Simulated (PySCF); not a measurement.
C5H8O: NMR shielding calculation

- system: C5H8O
- method: GIAO PBE0/pcSseg-1 NMR shielding, non-relativistic, gas phase (PySCF 2.14.0)

The geometry comes from this level: PBE0-D3(BJ)/def2-SVP. Figures and captions count atoms from 1; the log counts them from 0 in places.

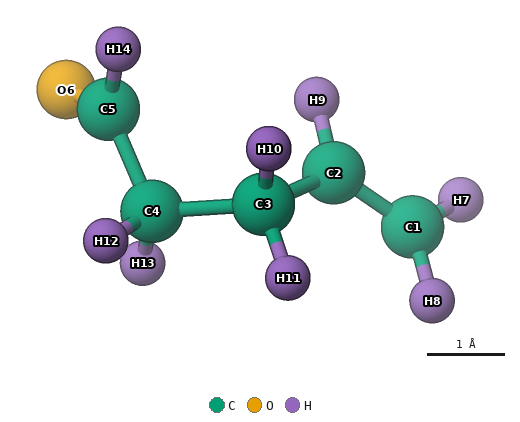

Fig. 1: The input geometry (ball-and-stick view, seen at a tilt; atoms are numbered from 1 in the order of the input). Bond lengths as drawn: C–C 1.33 to 1.53 Å, C–H 1.09 to 1.13 Å and C–O 1.20 Å.

Key numbers

| quantity | value |
| --- | --- |
| outcome | converged |
| total energy | −270.181295 hartree |
| HOMO | −7.41 eV |
| LUMO | −0.71 eV |
| dipole moment | 2.83 D |
| isotropic shielding, C | −21.0 to 153.1 ppm |
| isotropic shielding, O | −387.5 ppm |
| isotropic shielding, H | 21.5 to 29.2 ppm |
| hardware | 1 CPU thread, shared host |
| wall time | 9.6 s |
| peak memory | 0.7 GiB |

The input
```
{"job": {"xc": "PBE0", "basis": "pcSseg-1", "kind": "nmr", "pop": false}, "charge": 0, "multiplicity": 1}
C      2.328016     0.417792    -0.184504
C      1.051422     0.520718     0.184918
C      0.139731    -0.634105     0.461731
C     -1.103973    -0.641196    -0.434551
C     -2.017146     0.520070    -0.155356
O     -2.432395     1.289826    -0.977560
H      2.940338     1.302478    -0.377601
H      2.809880    -0.558207    -0.306046
H      0.610701     1.521628     0.285909
H     -0.186644    -0.598412     1.518553
H      0.686569    -1.581730     0.339761
H     -1.686302    -1.559148    -0.233416
H     -0.838392    -0.630513    -1.502303
H     -2.302484     0.630326     0.927823
```

The first line tells a small driver script what to run in PySCF; the rest is the geometry in Å.

Command:
```bash
OMP_NUM_THREADS=1 python <driver script> task.json out
```

Log
```
coarse grid: 11480 points
cycle   1  E = -270.0088724295  dE =  6.642e-01  |g| = 7.735e-01  |ddm| = 3.196e+00
cycle   2  E = -269.6360223907  dE =  3.729e-01  |g| = 1.586e+00  |ddm| = 2.073e+00
cycle   3  E = -270.1289466346  dE = -4.929e-01  |g| = 1.448e-01  |ddm| = 1.592e+00
cycle   4  E = -270.1335703984  dE = -4.624e-03  |g| = 5.723e-02  |ddm| = 1.577e-01
cycle   5  E = -270.1343104237  dE = -7.400e-04  |g| = 1.510e-02  |ddm| = 5.235e-02
cycle   6  E = -270.1343557152  dE = -4.529e-05  |g| = 6.216e-03  |ddm| = 1.376e-02
cycle   7  E = -270.1343648809  dE = -9.166e-06  |g| = 1.470e-03  |ddm| = 5.193e-03
final grid: 110224 points
cycle   8  E = -270.1812624375  dE = -7.636e-06  |g| = 1.265e-02  |ddm| = 2.327e-02
cycle   9  E = -270.1811824952  dE =  7.994e-05  |g| = 2.420e-02  |ddm| = 2.424e-02
cycle  10  E = -270.1812935471  dE = -1.111e-04  |g| = 2.258e-03  |ddm| = 1.684e-02
cycle  11  E = -270.1812947092  dE = -1.162e-06  |g| = 1.724e-04  |ddm| = 1.688e-03
cycle  12  E = -270.1812947119  dE = -2.737e-09  |g| = 1.341e-04  |ddm| = 2.260e-04
cycle  13  E = -270.1812947164  dE = -4.433e-09  |g| = 2.505e-05  |ddm| = 1.137e-04
cycle  14  E = -270.1812947165  dE = -1.435e-10  |g| = 8.209e-06  |ddm| = 2.774e-05
```

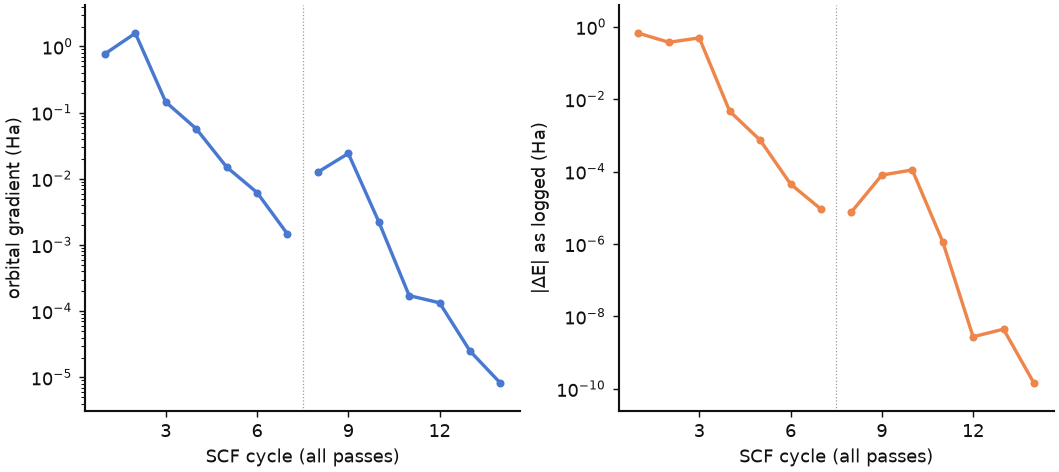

Fig. 2: Convergence of the self-consistent field: orbital gradient and size of the energy change against the SCF cycle. The dotted line marks the change from a coarse to the final integration grid. The first 7 cycles use a coarse grid, the final grid takes over at cycle 8, and the field converges after 14 cycles in all.

```
converged SCF energy = -270.1812947165

GIAO shielding tensors (ppm)
atom      isotropic    diamagn.    paramagn.     s11        s22        s33       span
  0 C       60.108     253.709    -193.601    -53.342     80.329    153.337    206.679
  1 C       38.723     257.863    -219.141    -87.687     46.024    157.832    245.519
  2 C      153.102     248.008     -94.906    142.310    145.750    171.246     28.936
  3 C      136.536     250.772    -114.235    114.594    133.536    161.479     46.885
  4 C      -20.982     248.896    -269.878   -117.356    -30.553     84.963    202.318
  5 O     -387.499     396.995    -784.494  -1024.609   -472.231    334.343   1358.952
  6 H       25.934      29.009      -3.075     23.026     24.989     29.787      6.760
  7 H       25.830      30.571      -4.741     22.346     25.496     29.648      7.303
  8 H       25.487      32.236      -6.749     23.444     24.053     28.964      5.520
  9 H       28.544      30.787      -2.243     24.920     27.257     33.456      8.536
 10 H       29.159      31.764      -2.605     25.588     28.425     33.465      7.876
 11 H       28.993      29.460      -0.467     25.804     27.195     33.980      8.177
 12 H       29.233      31.194      -1.961     26.503     28.712     32.485      5.982
 13 H       21.488      28.034      -6.546     19.167     20.563     24.734      5.567
```

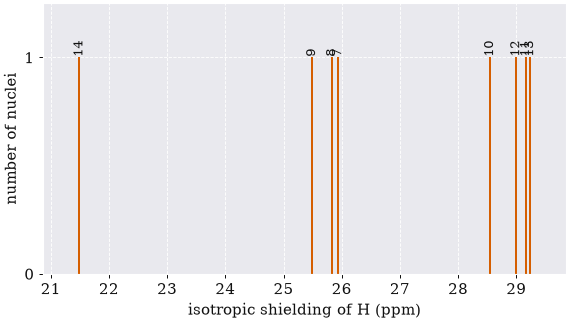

Fig. 3: Isotropic shieldings of the hydrogen nuclei in this fixed geometry, labelled by atom number; shielding grows to the right, so chemical shift grows to the left. The least shielded is H14 (21.5 ppm), the most shielded H13 (29.2 ppm).

Hardware used: one thread of Arm Neoverse V2. The machine was shared with other jobs.
